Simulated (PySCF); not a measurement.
**NMR shielding calculation of C₂H₉NSi**

C₂H₉NSi, SMILES CCN[SiH3], computed with GIAO KT2/pcSseg-2 NMR shielding, non-relativistic, gas phase (PySCF 2.14.0).

The geometry comes from this level: PBE0-D3(BJ)/def2-SVP. Figures and captions count atoms from 1; the log counts them from 0 in places.

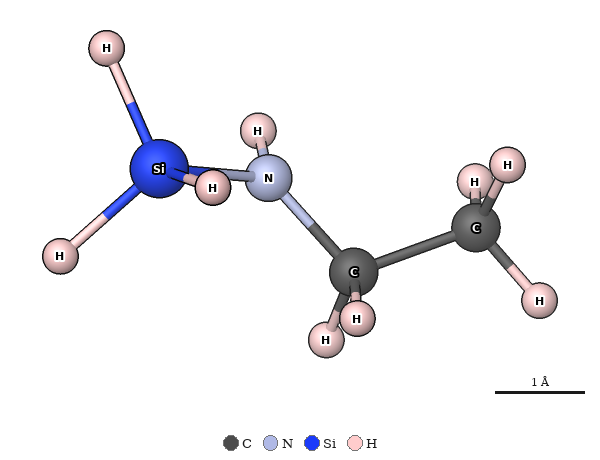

*The input geometry (ball-and-stick view, seen at a tilt).*

### The input
```
{"job": {"kind": "nmr", "xc": "KT2", "basis": "pcSseg-2", "pop": false}, "charge": 0, "multiplicity": 1}
C      1.903362     0.169730     0.352095
C      0.582847    -0.575020     0.252304
N     -0.371232     0.104631    -0.595461
Si    -2.063022     0.252929    -0.275642
H      1.747603     1.182742     0.752401
H      2.614185    -0.362181     1.003488
H      2.372756     0.270547    -0.640368
H      0.771726    -1.614918    -0.084447
H      0.140810    -0.667962     1.259589
H     -0.055063     0.227308    -1.551440
H     -2.251468     0.747540     1.124006
H     -2.866963    -1.012587    -0.394315
H     -2.617447     1.231397    -1.259504
```

The first line tells a small driver script what to run in PySCF; the rest is the geometry in Å.

Launch command:
```bash
OMP_NUM_THREADS=1 python <driver script> task.json out
```

### What the program printed
```
coarse grid: 10440 points
cycle   1  E = -430.6482214402  dE =  3.324e-02  |g| = 5.336e-01  |ddm| = 2.287e+00
cycle   2  E = -430.4767932853  dE =  1.714e-01  |g| = 9.830e-01  |ddm| = 1.388e+00
cycle   3  E = -430.7163300730  dE = -2.395e-01  |g| = 1.363e-01  |ddm| = 1.106e+00
cycle   4  E = -430.7205673081  dE = -4.237e-03  |g| = 4.521e-02  |ddm| = 1.514e-01
cycle   5  E = -430.7210320011  dE = -4.647e-04  |g| = 1.045e-02  |ddm| = 3.636e-02
cycle   6  E = -430.7210579857  dE = -2.598e-05  |g| = 3.359e-03  |ddm| = 1.331e-02
cycle   7  E = -430.7210607387  dE = -2.753e-06  |g| = 6.847e-04  |ddm| = 3.059e-03
final grid: 93688 points
cycle   8  E = -430.7436446208  dE = -2.748e-04  |g| = 1.330e-02  |ddm| = 1.187e-01
cycle   9  E = -430.7436053771  dE =  3.924e-05  |g| = 1.652e-02  |ddm| = 1.897e-02
cycle  10  E = -430.7436620126  dE = -5.664e-05  |g| = 4.836e-03  |ddm| = 1.610e-02
cycle  11  E = -430.7436670458  dE = -5.033e-06  |g| = 1.133e-03  |ddm| = 4.265e-03
cycle  12  E = -430.7436673476  dE = -3.018e-07  |g| = 1.807e-04  |ddm| = 9.021e-04
cycle  13  E = -430.7436673534  dE = -5.785e-09  |g| = 4.840e-05  |ddm| = 1.410e-04
cycle  14  E = -430.7436673541  dE = -7.287e-10  |g| = 6.716e-06  |ddm| = 5.734e-05
```

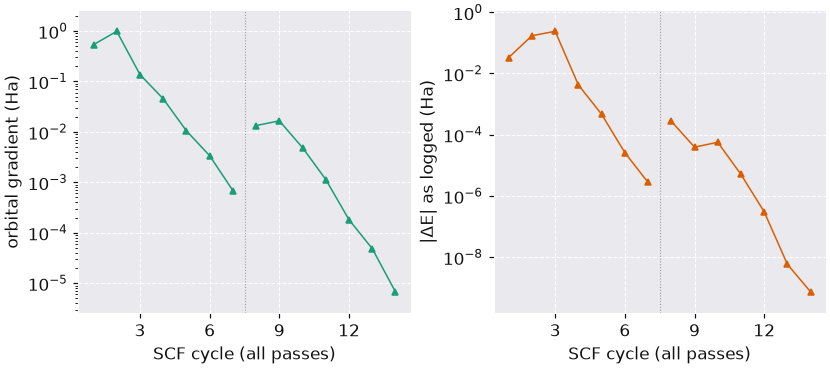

*Convergence of the self-consistent field: orbital gradient and size of the energy change against the SCF cycle. The dotted line marks the change from a coarse to the final integration grid.*

The first 7 cycles use a coarse grid, the final grid takes over at cycle 8, and the field converges after 14 cycles in all.

```
converged SCF energy = -430.7436673541

GIAO shielding tensors (ppm)
atom      isotropic    diamagn.    paramagn.     s11        s22        s33       span
  0 C      159.646     240.086     -80.440    140.380    155.304    183.253     42.873
  1 C      135.983     238.292    -102.310    114.779    128.366    164.803     50.024
  2 N      228.489     319.659     -91.169    196.045    223.138    266.285     70.241
  3 Si     407.847     880.037    -472.191    359.437    377.235    486.868    127.432
  4 H       30.072      29.563       0.509     26.933     28.490     34.792      7.859
  5 H       30.009      28.183       1.826     26.111     27.280     36.636     10.526
  6 H       30.360      29.495       0.865     27.163     28.698     35.220      8.057
  7 H       27.812      29.377      -1.565     22.215     27.697     33.525     11.310
  8 H       28.560      31.240      -2.680     23.998     29.227     32.456      8.458
  9 H       31.456      33.677      -2.221     23.296     30.843     40.230     16.933
 10 H       26.397      28.852      -2.456     23.029     25.375     30.786      7.757
 11 H       26.151      27.967      -1.816     22.631     24.084     31.738      9.108
 12 H       26.350      28.234      -1.884     23.270     24.735     31.046      7.775
```

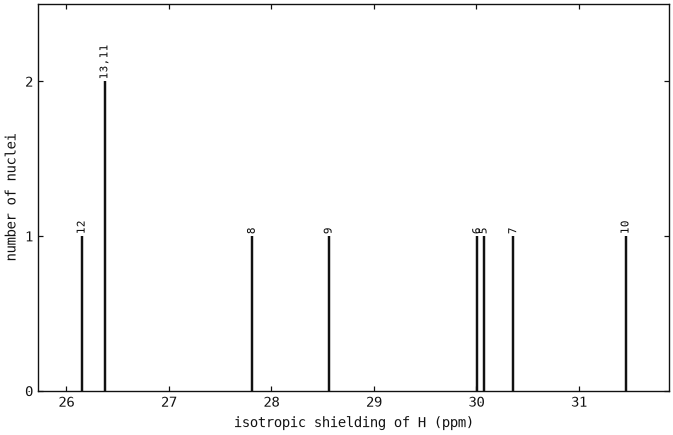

*Isotropic shieldings of the hydrogen nuclei in this fixed geometry, labelled by atom number; shielding grows to the right, so chemical shift grows to the left.*

The least shielded is H12 (26.2 ppm), the most shielded H10 (31.5 ppm).

### Results in brief

```tsv
quantity	value
outcome	converged
total energy	−430.743667 hartree
HOMO	−5.51 eV
LUMO	−0.59 eV
dipole moment	1.15 D
isotropic shielding, C	136.0 to 159.6 ppm
isotropic shielding, N	228.5 ppm
isotropic shielding, Si	407.8 ppm
isotropic shielding, H	26.2 to 31.5 ppm
hardware	1 CPU thread, shared host
wall time	43 s
peak memory	0.84 GiB
```

Hardware: one thread of Arm Neoverse V1. The machine was shared with other jobs.
